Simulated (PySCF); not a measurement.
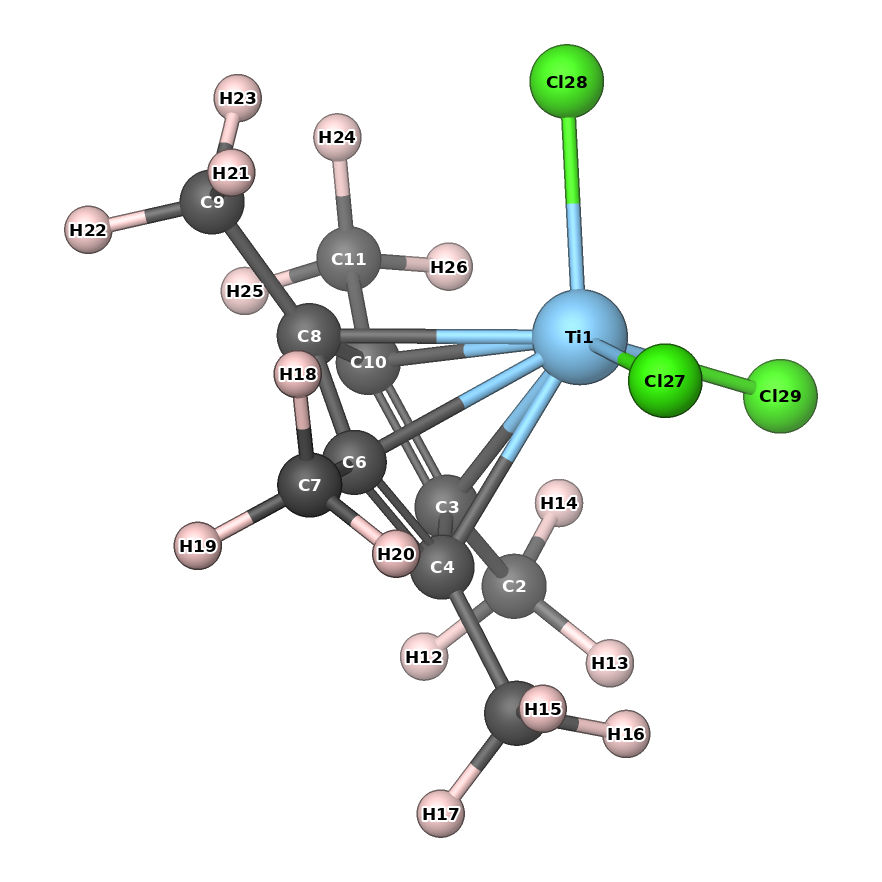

C6 lies behind C7. The molecule seen a little off the C7–C6 bond, C7 in front. Depth is shown by fading: the farther an atom, the more it takes the colour of the background. Charge 0, singlet. The computed structure is the end point of a PBE0-D3(BJ)/def2-SVP optimisation. No frequency run is at hand to confirm it as a minimum.

What is the torsion angle H18–C7–C6–Ti1? The sign is positive where the front bond must turn clockwise to cover the back bond.

Answer. 60°, synclinal (gauche).

The PBE0-D3(BJ)/def2-SVP geometry optimisation behind this (29 atoms in its input) took 12 min of wall time on 2 threads of Intel Xeon 6975P-C, with a peak memory of 2.9 GiB. The host was shared with other jobs, which can slow a run.
